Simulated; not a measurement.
## C3H4O: geometry relaxation

- system: C3H4O, SMILES O=C1CC1
- method: CCSD(T)/ANO-RCC-MB, RHF, sfX2C

The geometry comes from this level: PBE0-D4/def2-TZVP. Figures and captions count atoms from 1; the log counts them from 0 in places.

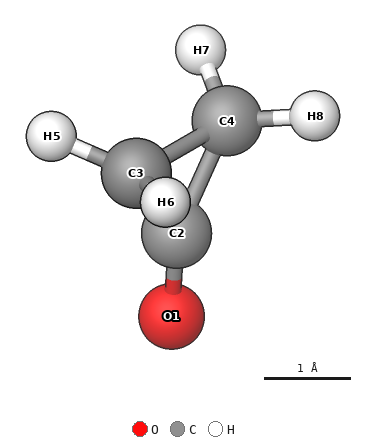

The starting structure (ball-and-stick view, seen at a tilt; atoms are numbered from 1 in the order of the input). Bond lengths as drawn: C–C 1.46 to 1.56 Å, C–H 1.09 Å and C–O 1.19 Å.

### The input
```yaml
crystal:
  periodic: [false, false, false]
  atoms:
    - {symbol: O, position_ang: [-1.866360, 0.508710, 0.864370]}
    - {symbol: C, position_ang: [-0.817550, 0.222830, 0.378650]}
    - {symbol: C, position_ang: [0.531030, 0.648400, 0.010540]}
    - {symbol: C, position_ang: [0.011210, -0.796200, -0.261680]}
    - {symbol: H, position_ang: [0.656030, 1.307070, -0.842670]}
    - {symbol: H, position_ang: [1.269970, 0.777560, 0.794590]}
    - {symbol: H, position_ang: [-0.199200, -1.069440, -1.290510]}
    - {symbol: H, position_ang: [0.414850, -1.598930, 0.346710]}
basis:
  gaussian:
    orbitals: ANO-RCC-MB.json
correlation:
  method: ccsd_t
  frozen_orbitals: {C: 1, H: 0, O: 1}
scf:
  omitted_lower_state_checks: [cluster_reference, increment]
relax:
  f_tol: 0.002
```

Run on 1 thread of AMD EPYC (Zen 3), 192 GiB of memory available, shared host.

Launched with:
```bash
dft run job.yaml --threads 1 --pin off --max-ram 3480MiB --events-out events.jsonl --progress --plain --runs-dir runs
```

### Log
```
The last accepted step is kept in runs//last_step.txt (removed where the run ends without a failure and the disk answers)
Functional definition: HF
  name "HF"
  exchange = exact_x
  correlation = 0
these checks for a lower state are left out or cut short: cluster_reference, increment
364 factors; integrals over basis functions are off by at most 1.0e-5 eV
mean field evaluation 1: about -5182.0178 eV, gradient 3.2e1 eV
mean field evaluation 2: about -5182.1724 eV, gradient 3.2e1 eV
mean field evaluation 4: about -5185.6997 eV, gradient 2.6e0 eV
mean field evaluation 8: about -5185.7542 eV, gradient 9.9e-2 eV
mean field -5185.75421627 eV, -190.5729524176 hartree, gradient 1.1e-6 eV, S^2 0.000000; 0 other end points of the search recorded, 0 dependent functions left out
4 core orbitals not correlated: weight in the atoms' cores, before any rotation towards them, 1.000 or more for the frozen orbitals, at most 0.000 for the correlated occupied ones
reference -5185.75421627 eV, -190.5729524176 hartree; 11, 11 occupied and 9, 9 virtual orbitals, 364 factors
second order -5.51069844 eV of doubles, -0.00000000 eV of singles
cycle   1  -6.22811798 eV  change   -7.2e-1 eV  update   8.8e-2
cycle   2  -6.57356297 eV  change   -3.5e-1 eV  update   2.9e-2
cycle   3  -6.67817998 eV  change   -1.0e-1 eV  update   1.3e-2
cycle   4  -6.68860663 eV  change   -1.0e-2 eV  update   3.2e-3
cycle   5  -6.68875858 eV  change   -1.5e-4 eV  update   8.5e-4
cycle   6  -6.68843637 eV  change    3.2e-4 eV  update   2.7e-4
cycle   7  -6.68844275 eV  change   -6.4e-6 eV  update   9.2e-5
cycle   8  -6.68847215 eV  change   -2.9e-5 eV  update   2.7e-5
cycle   9  -6.68847424 eV  change   -2.1e-6 eV  update   6.7e-6
cycle  10  -6.68847154 eV  change    2.7e-6 eV  update   2.0e-6
perturbative correction -0.12793316 eV, -0.0047014569 hartree
the calculation of the forces begins
relax step   1: F+E_penalty+E_count = -5192.57062097 eV  Δ(F+E_penalty+E_count) = +0.000e0 eV  max|allowed force component| = 1.134e1 eV/Å  Δτ_max = 0.0000 Å  (48 SCF iters, accepted)
these checks for a lower state are left out or cut short: starts, cluster_reference, orbital_swaps, neighbouring_geometries, increment
364 factors; integrals over basis functions are off by at most 1.1e-5 eV
mean field evaluation 16: about -5186.3055 eV, gradient 1.7e-1 eV
mean field -5186.46778203 eV, -190.5991754756 hartree, gradient 2.3e-6 eV, S^2 0.000000; 0 other end points of the search recorded, 0 dependent functions left out; unrestricted orbitals would lower it
4 core orbitals not correlated: weight in the atoms' cores, before any rotation towards them, 1.000 or more for the frozen orbitals, at most 0.000 for the correlated occupied ones
reference -5186.46778203 eV, -190.5991754756 hartree; 11, 11 occupied and 9, 9 virtual orbitals, 364 factors
second order -6.24087020 eV of doubles, -0.00000000 eV of singles
cycle   1  -6.94545743 eV  change   -7.0e-1 eV  update   1.1e-1
cycle   2  -7.34924356 eV  change   -4.0e-1 eV  update   3.9e-2
cycle   3  -7.51972854 eV  change   -1.7e-1 eV  update   2.1e-2
cycle   4  -7.53945789 eV  change   -2.0e-2 eV  update   5.7e-3
cycle   5  -7.54011503 eV  change   -6.6e-4 eV  update   1.8e-3
cycle   6  -7.53935146 eV  change    7.6e-4 eV  update   5.6e-4
cycle   7  -7.53919130 eV  change    1.6e-4 eV  update   2.0e-4
cycle   8  -7.53921537 eV  change   -2.4e-5 eV  update   6.9e-5
cycle   9  -7.53922149 eV  change   -6.1e-6 eV  update   1.7e-5
cycle  10  -7.53921435 eV  change    7.1e-6 eV  update   6.2e-6
cycle  11  -7.53921393 eV  change    4.2e-7 eV  update   2.4e-6
perturbative correction -0.17246258 eV, -0.0063378829 hartree
the calculation of the forces begins
relax step   2: F+E_penalty+E_count = -5194.17945855 eV  Δ(F+E_penalty+E_count) = -1.609e0 eV  max|allowed force component| = 1.687e0 eV/Å  Δτ_max = 0.1573 Å  (43 SCF iters, accepted)
these checks for a lower state are left out or cut short: starts, cluster_reference, orbital_swaps, neighbouring_geometries, increment
364 factors; integrals over basis functions are off by at most 1.1e-5 eV
mean field -5186.28718251 eV, -190.5925385656 hartree, gradient 2.9e-6 eV, S^2 0.000000; 0 other end points of the search recorded, 0 dependent functions left out; unrestricted orbitals would lower it
4 core orbitals not correlated: weight in the atoms' cores, before any rotation towards them, 1.000 or more for the frozen orbitals, at most 0.000 for the correlated occupied ones
reference -5186.28718251 eV, -190.5925385656 hartree; 11, 11 occupied and 9, 9 virtual orbitals, 364 factors
second order -6.47948637 eV of doubles, -0.00000000 eV of singles
cycle   1  -7.17199993 eV  change   -6.9e-1 eV  update   1.2e-1
cycle   2  -7.59909598 eV  change   -4.3e-1 eV  update   4.3e-2
cycle   3  -7.79404068 eV  change   -1.9e-1 eV  update   2.4e-2
cycle   4  -7.81786104 eV  change   -2.4e-2 eV  update   6.6e-3
cycle   5  -7.81913575 eV  change   -1.3e-3 eV  update   2.2e-3
cycle   6  -7.81836546 eV  change    7.7e-4 eV  update   6.9e-4
cycle   7  -7.81813033 eV  change    2.4e-4 eV  update   2.6e-4
cycle   8  -7.81813690 eV  change   -6.6e-6 eV  update   9.3e-5
cycle   9  -7.81815100 eV  change   -1.4e-5 eV  update   2.2e-5
cycle  10  -7.81814210 eV  change    8.9e-6 eV  update   8.7e-6
cycle  11  -7.81814108 eV  change    1.0e-6 eV  update   3.5e-6
perturbative correction -0.19285554 eV, -0.0070873105 hartree
the calculation of the forces begins
mean field evaluation 32: about -5186.1222 eV, gradient 2.1e-1 eV
relax step   3: F+E_penalty+E_count = -5194.29817914 eV  Δ(F+E_penalty+E_count) = -1.187e-1 eV  max|allowed force component| = 3.985e-1 eV/Å  Δτ_max = 0.0467 Å  (33 SCF iters, accepted)
these checks for a lower state are left out or cut short: starts, cluster_reference, orbital_swaps, neighbouring_geometries, increment
364 factors; integrals over basis functions are off by at most 1.1e-5 eV
mean field -5186.22727333 eV, -190.5903369439 hartree, gradient 3.0e-6 eV, S^2 0.000000; 0 other end points of the search recorded, 0 dependent functions left out; unrestricted orbitals would lower it
4 core orbitals not correlated: weight in the atoms' cores, before any rotation towards them, 1.000 or more for the frozen orbitals, at most 0.000 for the correlated occupied ones
reference -5186.22727333 eV, -190.5903369439 hartree; 11, 11 occupied and 9, 9 virtual orbitals, 364 factors
second order -6.53129523 eV of doubles, -0.00000000 eV of singles
cycle   1  -7.21804836 eV  change   -6.9e-1 eV  update   1.2e-1
cycle   2  -7.65065573 eV  change   -4.3e-1 eV  update   4.4e-2
cycle   3  -7.85186748 eV  change   -2.0e-1 eV  update   2.4e-2
cycle   4  -7.87670881 eV  change   -2.5e-2 eV  update   6.9e-3
cycle   5  -7.87813275 eV  change   -1.4e-3 eV  update   2.3e-3
cycle   6  -7.87736682 eV  change    7.7e-4 eV  update   7.3e-4
cycle   7  -7.87710903 eV  change    2.6e-4 eV  update   2.7e-4
cycle   8  -7.87710516 eV  change    3.9e-6 eV  update   9.9e-5
cycle   9  -7.87712425 eV  change   -1.9e-5 eV  update   2.4e-5
cycle  10  -7.87711595 eV  change    8.3e-6 eV  update   9.5e-6
cycle  11  -7.87711364 eV  change    2.3e-6 eV  update   3.8e-6
cycle  12  -7.87711569 eV  change   -2.0e-6 eV  update   1.2e-6
perturbative correction -0.19785937 eV, -0.0072711979 hartree
the calculation of the forces begins
relax step   4: F+E_penalty+E_count = -5194.30224840 eV  Δ(F+E_penalty+E_count) = -4.069e-3 eV  max|allowed force component| = 4.575e-2 eV/Å  Δτ_max = 0.0143 Å  (36 SCF iters, accepted)
these checks for a lower state are left out or cut short: starts, cluster_reference, orbital_swaps, neighbouring_geometries, increment
364 factors; integrals over basis functions are off by at most 1.1e-5 eV
mean field -5186.22346831 eV, -190.5901971117 hartree, gradient 3.1e-6 eV, S^2 0.000000; 0 other end points of the search recorded, 0 dependent functions left out; unrestricted orbitals would lower it
4 core orbitals not correlated: weight in the atoms' cores, before any rotation towards them, 1.000 or more for the frozen orbitals, at most 0.000 for the correlated occupied ones
reference -5186.22346831 eV, -190.5901971117 hartree; 11, 11 occupied and 9, 9 virtual orbitals, 364 factors
second order -6.53471923 eV of doubles, -0.00000000 eV of singles
cycle   1  -7.21934097 eV  change   -6.8e-1 eV  update   1.2e-1
cycle   2  -7.65256347 eV  change   -4.3e-1 eV  update   4.4e-2
cycle   3  -7.85472002 eV  change   -2.0e-1 eV  update   2.5e-2
cycle   4  -7.87969169 eV  change   -2.5e-2 eV  update   7.0e-3
cycle   5  -7.88110529 eV  change   -1.4e-3 eV  update   2.3e-3
cycle   6  -7.88034129 eV  change    7.6e-4 eV  update   7.3e-4
cycle   7  -7.88007682 eV  change    2.6e-4 eV  update   2.7e-4
cycle   8  -7.88006998 eV  change    6.8e-6 eV  update   1.0e-4
cycle   9  -7.88008899 eV  change   -1.9e-5 eV  update   2.4e-5
cycle  10  -7.88008106 eV  change    7.9e-6 eV  update   9.7e-6
cycle  11  -7.88007917 eV  change    1.9e-6 eV  update   3.9e-6
cycle  12  -7.88008041 eV  change   -1.2e-6 eV  update   1.2e-6
perturbative correction -0.19854777 eV, -0.0072964960 hartree
the calculation of the forces begins
relax step   5: F+E_penalty+E_count = -5194.30209648 eV  Δ(F+E_penalty+E_count) = +1.519e-4 eV  max|allowed force component| = 6.365e-2 eV/Å  Δτ_max = 0.0041 Å  (39 SCF iters, rejected (line search))
these checks for a lower state are left out or cut short: starts, cluster_reference, orbital_swaps, neighbouring_geometries, increment
364 factors; integrals over basis functions are off by at most 1.1e-5 eV
mean field -5186.22405524 eV, -190.5902186812 hartree, gradient 3.0e-6 eV, S^2 0.000000; 0 other end points of the search recorded, 0 dependent functions left out; unrestricted orbitals would lower it
4 core orbitals not correlated: weight in the atoms' cores, before any rotation towards them, 1.000 or more for the frozen orbitals, at most 0.000 for the correlated occupied ones
reference -5186.22405524 eV, -190.5902186812 hartree; 11, 11 occupied and 9, 9 virtual orbitals, 364 factors
second order -6.53413324 eV of doubles, -0.00000000 eV of singles
cycle   1  -7.21998566 eV  change   -6.9e-1 eV  update   1.2e-1
cycle   2  -7.65297939 eV  change   -4.3e-1 eV  update   4.4e-2
cycle   3  -7.85470429 eV  change   -2.0e-1 eV  update   2.5e-2
cycle   4  -7.87962165 eV  change   -2.5e-2 eV  update   6.9e-3
cycle   5  -7.88104994 eV  change   -1.4e-3 eV  update   2.3e-3
cycle   6  -7.88028329 eV  change    7.7e-4 eV  update   7.3e-4
cycle   7  -7.88002206 eV  change    2.6e-4 eV  update   2.7e-4
cycle   8  -7.88001658 eV  change    5.5e-6 eV  update   1.0e-4
cycle   9  -7.88003595 eV  change   -1.9e-5 eV  update   2.4e-5
cycle  10  -7.88002812 eV  change    7.8e-6 eV  update   9.6e-6
cycle  11  -7.88002570 eV  change    2.4e-6 eV  update   3.9e-6
cycle  12  -7.88002759 eV  change   -1.9e-6 eV  update   1.2e-6
perturbative correction -0.19824884 eV, -0.0072855103 hartree
the calculation of the forces begins
relax step   6: F+E_penalty+E_count = -5194.30233167 eV  Δ(F+E_penalty+E_count) = -8.327e-5 eV  max|allowed force component| = 9.353e-4 eV/Å  Δτ_max = 0.0015 Å  (36 SCF iters, accepted)
these checks for a lower state are left out or cut short: cluster_reference, increment
364 factors; integrals over basis functions are off by at most 1.1e-5 eV
mean field evaluation 64: about -5186.2241 eV, gradient 2.1e-4 eV
mean field -5186.22405524 eV, -190.5902186812 hartree, gradient 3.0e-6 eV, S^2 0.000000; 2 other end points of the search recorded, 0 dependent functions left out; unrestricted orbitals would lower it
4 core orbitals not correlated: weight in the atoms' cores, before any rotation towards them, 1.000 or more for the frozen orbitals, at most 0.000 for the correlated occupied ones
reference -5186.22405524 eV, -190.5902186812 hartree; 11, 11 occupied and 9, 9 virtual orbitals, 364 factors
second order -6.53413324 eV of doubles, -0.00000000 eV of singles
cycle   1  -7.21998566 eV  change   -6.9e-1 eV  update   1.2e-1
cycle   2  -7.65297939 eV  change   -4.3e-1 eV  update   4.4e-2
cycle   3  -7.85470430 eV  change   -2.0e-1 eV  update   2.5e-2
cycle   4  -7.87962163 eV  change   -2.5e-2 eV  update   6.9e-3
cycle   5  -7.88104996 eV  change   -1.4e-3 eV  update   2.3e-3
cycle   6  -7.88028329 eV  change    7.7e-4 eV  update   7.3e-4
cycle   7  -7.88002188 eV  change    2.6e-4 eV  update   2.7e-4
cycle   8  -7.88001705 eV  change    4.8e-6 eV  update   1.0e-4
cycle   9  -7.88003591 eV  change   -1.9e-5 eV  update   2.4e-5
cycle  10  -7.88002791 eV  change    8.0e-6 eV  update   9.6e-6
cycle  11  -7.88002596 eV  change    2.0e-6 eV  update   3.9e-6
cycle  12  -7.88002767 eV  change   -1.7e-6 eV  update   1.2e-6
```

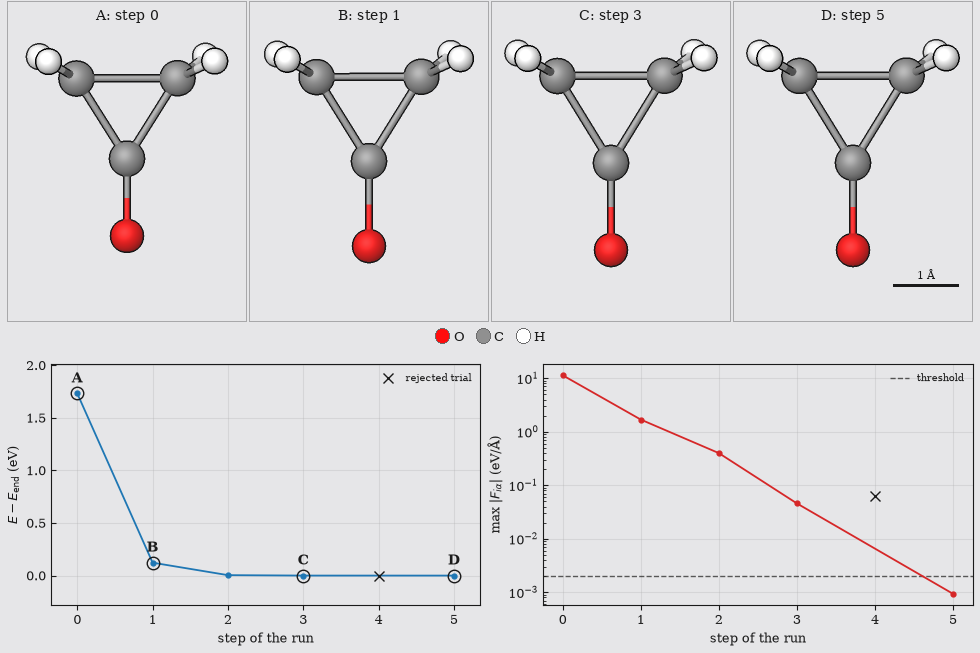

Frames of the relaxation (ball-and-stick view, seen on its broad side) above the curves, on which the letters mark them (the first geometry is step 0 here and step 1 in the log).

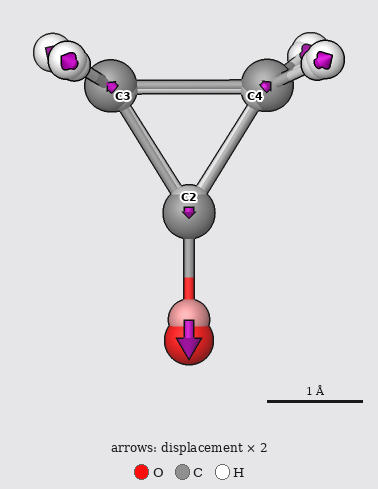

Start (faint) and end (solid) with the displacements as pink arrows, magnified 2 times (ball-and-stick view, seen on its broad side). The two geometries are laid on each other by the best rigid fit. The atom that moves furthest after the best rigid fit is O1 (0.22 Å). By element the largest moves are O 0.22 Å, H 0.12 Å, C 0.07 Å. Among the contacts that change: O1–C2 1.191 → 1.343 Å, C2–C3 1.461 → 1.576 Å, C3–C4 1.559 → 1.653 Å, C3–H5 1.085 → 1.163 Å. Over 5 geometry steps the energy falls by 1.732 eV. The largest force component goes from 11 to 0.00093 eV/Å. The line search rejected the trial step at point 4 (counted from 0) and went back. (Atoms are counted from 1 in the order of the input.)

```
perturbative correction -0.19824881 eV, -0.0072855092 hartree
the calculation of the forces begins
Total energy: -5194.30233172 eV, -190.8870898661 hartree
Relativity: scalar
Atom 0 at    -2.058315     0.561023     0.953295 Å, force    -0.000696     0.000187     0.000328 eV/Å
Atom 1 at    -0.875655     0.238671     0.405557 Å, force     0.000935    -0.000251    -0.000449 eV/Å
Atom 2 at     0.581803     0.682211     0.002447 Å, force    -0.000170     0.000147     0.000131 eV/Å
Atom 3 at     0.030743    -0.849170    -0.286147 Å, force    -0.000247    -0.000036     0.000076 eV/Å
Atom 4 at     0.703414     1.388991    -0.913602 Å, force     0.000106     0.000046     0.000086 eV/Å
Atom 5 at     1.365357     0.818132     0.851587 Å, force     0.000046     0.000111    -0.000098 eV/Å
Atom 6 at    -0.204659    -1.134501    -1.389162 Å, force     0.000048    -0.000132     0.000054 eV/Å
Atom 7 at     0.457292    -1.705357     0.376025 Å, force    -0.000022    -0.000072    -0.000127 eV/Å
Dipole moment:     0.498956    -0.135998    -0.231088 e Å
Checks for a lower state left out: cluster_reference, increment
```

### Trajectory as extended XYZ (Å, eV, eV/Å), 6 frames, from step=1 to step=6
```
8
Properties=species:S:1:pos:R:3:forces:R:3 step=1 energy=-5192.57062
O    -1.8664    0.5087    0.8644  -11.3407   3.0911   5.2521
C    -0.8175    0.2228    0.3786    5.7952  -1.5797  -2.6837
C     0.5310    0.6484    0.0105    1.8558   0.9555  -0.3867
C     0.0112   -0.7962   -0.2617    0.8979  -1.7059  -0.8881
H     0.6560    1.3071   -0.8427    0.3207   1.7539  -2.2821
H     1.2700    0.7776    0.7946    1.9643   0.3364   2.1011
H    -0.1992   -1.0694   -1.2905   -0.5686  -0.7170  -2.7481
H     0.4148   -1.5989    0.3467    1.0753  -2.1344   1.6355
8
Properties=species:S:1:pos:R:3:forces:R:3 step=2 energy=-5194.17946
O    -2.0049    0.5465    0.9285   -1.6869   0.4598   0.7813
C    -0.8515    0.2321    0.3944   -0.2406   0.0656   0.1114
C     0.5602    0.6697    0.0065    1.0273   0.6151  -0.1861
C     0.0212   -0.8281   -0.2757    0.4405  -1.0151  -0.4935
H     0.6902    1.3639   -0.8950    0.0378   0.3451  -0.4412
H     1.3391    0.8043    0.8352    0.3623   0.0654   0.4238
H    -0.2016   -1.1143   -1.3621   -0.1324  -0.1280  -0.5304
H     0.4473   -1.6739    0.3682    0.1920  -0.4077   0.3347
8
Properties=species:S:1:pos:R:3:forces:R:3 step=3 energy=-5194.29818
O    -2.0460    0.5577    0.9476   -0.3985   0.1086   0.1846
C    -0.8709    0.2374    0.4034    0.0997  -0.0272  -0.0462
C     0.5786    0.6810    0.0033    0.1784   0.1066  -0.0323
C     0.0289   -0.8466   -0.2846    0.0766  -0.1761  -0.0857
H     0.7025    1.3904   -0.9081   -0.0090   0.0183  -0.0606
H     1.3616    0.8219    0.8495    0.0331  -0.0179   0.0516
H    -0.2069   -1.1367   -1.3843   -0.0112   0.0120  -0.0618
H     0.4523   -1.7051    0.3733    0.0308  -0.0243   0.0504
8
Properties=species:S:1:pos:R:3:forces:R:3 step=4 energy=-5194.30225
O    -2.0587    0.5611    0.9534   -0.0457   0.0125   0.0212
C    -0.8769    0.2390    0.4061    0.0408  -0.0111  -0.0189
C     0.5804    0.6824    0.0030    0.0272   0.0079  -0.0076
C     0.0295   -0.8486   -0.2855    0.0171  -0.0200  -0.0129
H     0.7042    1.3879   -0.9141   -0.0089  -0.0010   0.0088
H     1.3661    0.8171    0.8508   -0.0124   0.0020  -0.0005
H    -0.2033   -1.1341   -1.3893   -0.0073   0.0034   0.0096
H     0.4585   -1.7048    0.3755   -0.0108   0.0064   0.0003
8
Properties=species:S:1:pos:R:3:forces:R:3 step=5 energy=-5194.30210 accepted=F
O    -2.0570    0.5607    0.9527    0.0537  -0.0146  -0.0249
C    -0.8732    0.2380    0.4044   -0.0636   0.0173   0.0295
C     0.5840    0.6816    0.0014   -0.0383  -0.0023   0.0136
C     0.0330   -0.8497   -0.2872   -0.0299   0.0209   0.0180
H     0.7016    1.3905   -0.9126    0.0173   0.0068  -0.0210
H     1.3637    0.8195    0.8528    0.0274  -0.0019   0.0059
H    -0.2071   -1.1348   -1.3885    0.0117  -0.0088  -0.0239
H     0.4550   -1.7057    0.3769    0.0218  -0.0175   0.0029
8
Properties=species:S:1:pos:R:3:forces:R:3 step=6 energy=-5194.30233
O    -2.0583    0.5610    0.9533   -0.0007   0.0002   0.0003
C    -0.8757    0.2387    0.4056    0.0009  -0.0003  -0.0004
C     0.5818    0.6822    0.0024   -0.0002   0.0001   0.0001
C     0.0307   -0.8492   -0.2861   -0.0002   0.0000   0.0001
H     0.7034    1.3890   -0.9136    0.0001   0.0000   0.0001
H     1.3654    0.8181    0.8516    0.0000   0.0001  -0.0001
H    -0.2047   -1.1345   -1.3892    0.0000  -0.0001   0.0001
H     0.4573   -1.7054    0.3760    0.0000  -0.0001  -0.0001
```

### Summary

- outcome: converged
- total energy: −190.887090 hartree
- SCF energy: −190.590219 hartree
- MP2 energy: −190.830344 hartree
- CCSD energy: −190.879804 hartree
- correlation energy: −0.296871 hartree
- (T) correction: −0.007286 hartree
- basis functions: 24
- largest force: 0.001 eV/Å
- T1 diagnostic: 0.018
- SCF solution under orbital rotations: stable within restricted orbitals
- wall time: 45 s
- peak memory: 0.12 GiB
